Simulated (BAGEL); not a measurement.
**FCI/STO-3G (density fitting with qzvpp-jkfit) run of BH2Cl− (SMILES [BH2-]Cl)**

What is the vertical doublet–quartet gap of BH2Cl− at FCI/STO-3G (density fitting with qzvpp-jkfit)? 

Program for the calculation: BAGEL 1.2.2.

6 further runs of the same task are left out: 3 that didn't finish, 3 set aside as unsound or not needed.

## (1) The structure to begin with

The species is BH2Cl− (4 atoms), meant as a doublet with charge -1. SMILES: `[BH2-]Cl`. Geometry: relaxed at GFN2-xTB.

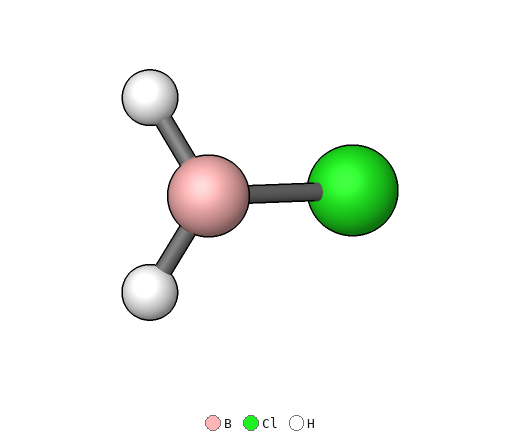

The structure, seen from a chosen angle (boron pink, chlorine green, hydrogen white).

## (2) The energy at FCI/STO-3G (density fitting with qzvpp-jkfit)

The input, calc.json:

```json
{ "bagel": [

{
  "title": "molecule",
  "basis": "sto-3g",
  "df_basis": "qzvpp-jkfit",
  "angstrom": true,
  "geometry": [
    { "atom": "B", "xyz": [   -0.072740,   -0.194320,   -0.337270 ] },
    { "atom": "Cl", "xyz": [    1.390160,    0.062360,    0.884750 ] },
    { "atom": "H", "xyz": [   -0.963970,   -0.752550,    0.264630 ] },
    { "atom": "H", "xyz": [   -0.353460,    0.884500,   -0.812110 ] }
  ]
},
{
  "title": "hf"
},
{
  "title": "fci",
  "nstate": 1,
  "charge": -1,
  "ncore": 6,
  "nspin": 1
}

]}
```

Launch:

```console
$ BAGEL_NUM_THREADS=1 BAGEL calc.json > calc.out
```

Output:

```text
* using 1 threads per process

  ===============================================================
  ===============================================================

  *** Geometry ***

  { "atom" : "B", "xyz" : [     -0.137459,     -0.367212,     -0.637348 ] },
  { "atom" : "Cl", "xyz" : [      2.627022,      0.117843,      1.671935 ] },
  { "atom" : "H", "xyz" : [     -1.821639,     -1.422113,      0.500078 ] },
  { "atom" : "H", "xyz" : [     -0.667943,      1.671463,     -1.534665 ] },

  Number of auxiliary basis functions:      239

  Since a DF basis is specified, we compute 2- and 3-index integrals:
    o Being stored without compression. Storage requirement is 0.000 GB

  Number of basis functions:       16
  Number of electrons      :       24

    * METHOD: MOLECULE                             0.03

  *** RHF ***

  === Nuclear Repulsion ===
    35.0185066225

      * DIIS with orbital gradients will be used.

  === RHF iteration (sto-3g) ===
      0       -480.00948437          0.02345792           0.00
      1       -480.07468103          0.00577253           0.00
      2       -480.07823315          0.00178889           0.00
      3       -480.07872005          0.00034313           0.00
      4       -480.07874375          0.00008523           0.00
      5       -480.07874507          0.00001973           0.00
      6       -480.07874513          0.00000241           0.00
      7       -480.07874513          0.00000099           0.00
      8       -480.07874513          0.00000020           0.00
      9       -480.07874513          0.00000003           0.00
     10       -480.07874513          0.00000001           0.00
    * SCF iteration converged.

    * Permanent dipole moment:
           (    0.576104,     0.351815,     0.863096) a.u.

    * METHOD: HF                                   0.05

  ---------------------------
        FCI calculation
  ---------------------------

  Performs exactly the same way as Knowles & Handy 1984 CPL

  o alpha-beta strings
      length:           330
  o size of the space
      determinant space:  25200
      spin-adapted space: 13860

  o single displacement lists (alpha)
      length:          3360
  o single displacement lists (beta)
      length:          6300

     guess   0:   closed 111111....           open ......1...

  === FCI iteration ===

      0  0      -479.93933478     2.35e-03      0.02
      1  0      -480.02110426     1.05e-03      0.02
      2  0      -480.03322668     4.05e-04      0.02
      3  0      -480.03477301     1.45e-04      0.02
      4  0      -480.03495893     5.28e-05      0.02
      5  0      -480.03498352     1.91e-05      0.02
      6  0      -480.03498631     6.78e-06      0.02
      7  0      -480.03498668     2.78e-06      0.02
      8  0      -480.03498674     1.13e-06      0.02
      9  0      -480.03498675     4.30e-07      0.02
     10  0      -480.03498675     1.52e-07      0.02
     11  0      -480.03498675     4.87e-08      0.02
     12  0      -480.03498675     1.57e-08      0.02
     13  0      -480.03498675     5.20e-09      0.02
     14  0      -480.03498675     1.78e-09      0.02
     15  0      -480.03498675     6.23e-10      0.02
     16  0      -480.03498675     2.18e-10      0.02
     17  0 *    -480.03498675     8.15e-11      0.02

     * ci vector, state   0, <S^2> = 0.7500
       222222a...    -0.9609465629
       2a22222...    -0.0961615532
       222a22ab..    -0.0959058091
       22a222a.b.     0.0821663373
       2222a22...    -0.0800731826
       222b22aa..     0.0724682619
       22b222a.a.    -0.0546706564
       2a2222a..b     0.0542418973

    * METHOD: FCI                                  0.37

  ===============================================================
```

Run time: 0.58 s. Hardware: 1 thread of Arm Neoverse V2, shared host.

## (3) The quartet

The input, job.json:

```json
{ "bagel" : [

{
  "title" : "molecule",
  "basis" : "sto-3g",
  "df_basis" : "qzvpp-jkfit",
  "angstrom" : true,
  "geometry" : [
    { "atom" : "B", "xyz" : [      -0.072740,      -0.194320,      -0.337270 ] },
    { "atom" : "Cl", "xyz" : [       1.390160,       0.062360,       0.884750 ] },
    { "atom" : "H", "xyz" : [      -0.963970,      -0.752550,       0.264630 ] },
    { "atom" : "H", "xyz" : [      -0.353460,       0.884500,      -0.812110 ] }
  ]
},

{ "title" : "hf" },

{ "title" : "fci", "nstate" : 1, "charge" : -1, "ncore" : 6, "nspin" : 3 }

]}
```

Launch:

```console
$ BAGEL_NUM_THREADS=1 BAGEL job.json > job.out
```

Output:

```text
* using 1 threads per process

  ===============================================================
  ===============================================================

  *** Geometry ***

  { "atom" : "B", "xyz" : [     -0.137459,     -0.367212,     -0.637348 ] },
  { "atom" : "Cl", "xyz" : [      2.627022,      0.117843,      1.671935 ] },
  { "atom" : "H", "xyz" : [     -1.821639,     -1.422113,      0.500078 ] },
  { "atom" : "H", "xyz" : [     -0.667943,      1.671463,     -1.534665 ] },

  Number of auxiliary basis functions:      239

  Since a DF basis is specified, we compute 2- and 3-index integrals:
    o Being stored without compression. Storage requirement is 0.000 GB

  Number of basis functions:       16
  Number of electrons      :       24

    * METHOD: MOLECULE                             0.03

  *** RHF ***

  === Nuclear Repulsion ===
    35.0185066225

      * DIIS with orbital gradients will be used.

  === RHF iteration (sto-3g) ===
      0       -480.00948437          0.02345792           0.00
      1       -480.07468103          0.00577253           0.00
      2       -480.07823315          0.00178889           0.00
[... 7 lines of this table left out ...]
     10       -480.07874513          0.00000001           0.00
    * SCF iteration converged.

    * Permanent dipole moment:
[... 57 lines left out ...]
     33  0      -479.58694375     5.82e-09      0.01
    ** throwing out 1 trial vectors **
     34  0      -479.58694375     2.77e-09      0.01
    ** throwing out 1 trial vectors **
     35  0      -479.58694375     1.28e-09      0.01
    ** throwing out 1 trial vectors **
     36  0      -479.58694375     6.55e-10      0.01
    ** throwing out 1 trial vectors **
     37  0      -479.58694375     5.95e-10      0.01
    ** throwing out 1 trial vectors **
     38  0      -479.58694375     8.31e-10      0.01
    ** throwing out 1 trial vectors **
     39  0      -479.58694375     8.64e-10      0.01
    ** throwing out 1 trial vectors **
     40  0      -479.58694375     5.14e-10      0.01
    ** throwing out 1 trial vectors **
     41  0      -479.58694375     2.30e-10      0.01
    ** throwing out 1 trial vectors **
     42  0      -479.58694375     1.15e-10      0.01
    ** throwing out 1 trial vectors **
     43  0 *    -479.58694375     9.44e-11      0.01

     * ci vector, state   0, <S^2> = 3.7500
       22222aaa..     0.8849287624
       22a222aa..    -0.2602300643
       222a2aa2..    -0.1970059295
       2a222a2a..    -0.1105774866
       2222aa2a..    -0.1102763124
       22a22aaab.     0.1070280636
       22b22aaaa.    -0.0962675488
       2a222aaa.b     0.0887719830
       22222aa..a    -0.0719973535
       222a2a2a..    -0.0604823735
       2b222aaa.a    -0.0539798885
       22.222aaa.     0.0532153760
       a2222aa2..    -0.0506147533

    * METHOD: FCI                                  0.46

  ===============================================================
```

Wall time 0.67 s (1 thread of Arm Neoverse V2, shared host).

## (4) Results

Level: FCI/STO-3G (density fitting with qzvpp-jkfit), 6 core orbitals frozen.

| quantity | value |
| --- | --- |
| doublet: total energy | -480.03499 Eh |
| quartet: total energy | -479.58694 Eh |
| vertical energy of the quartet above the doublet | 12.192 eV |

At this shape the quartet lies 12.19 eV (1176 kJ/mol) above the doublet. For an anion a state so high probably lies above electron detachment. In a minimal basis such a difference can be off by several eV, whatever the method.
